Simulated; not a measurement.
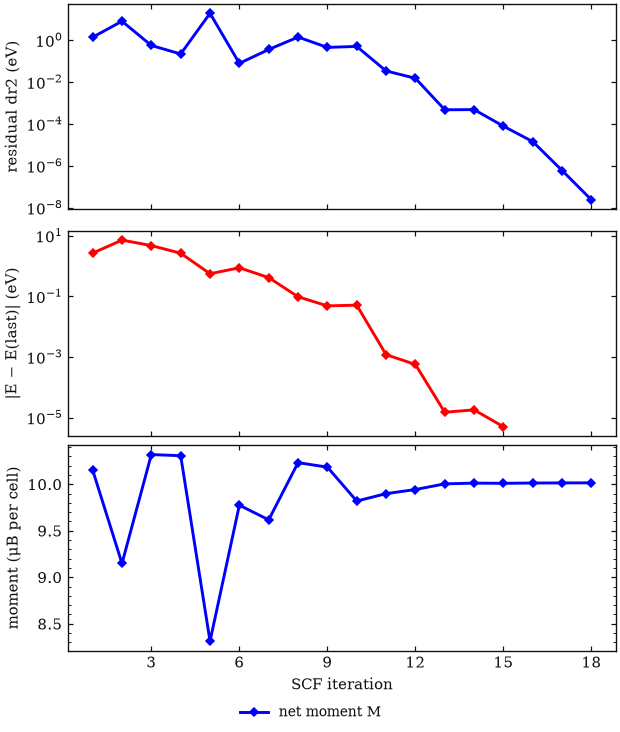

The plot shows the SCF iterations of a calculation: density residual dr2, distance of the Harris–Foulkes energy from its last value, magnetic moments. Energy differences below 3 × 10⁻⁶ eV aren't drawn. dr2 is the charge part; the magnetisation has a residual of its own.

The run: EuV (Pm-3m, 2 atoms in the cell), by DFT PBE, scalar-relativistic, plane waves, PAW; cutoff 420 eV, 6×6×6 k-mesh, Gaussian smearing of 0.1 eV, collinear spins.

### Was self-consistency reached?

The run converged; it took 18 iterations. The residual falls unevenly and jumps up by a factor of two or more 4 times on the way down, most sharply at step 5 (by a factor of about 90). The program keeps the magnetisation out of the quasi-Newton mixer until iteration 7 and then restarts the mixer with it.

### What happens to the magnetisation?

The net moment goes from 10.2 to 10.0 μB per cell, with excursions between 8.3 and 10.3 on the way.

Timing: the PBE single point behind this (2 atoms in its input) took 11 s (wall time) on one thread of Arm Neoverse N1, with a peak memory of 0.33 GiB. The host was shared, so the time is rough. The program was a development build.
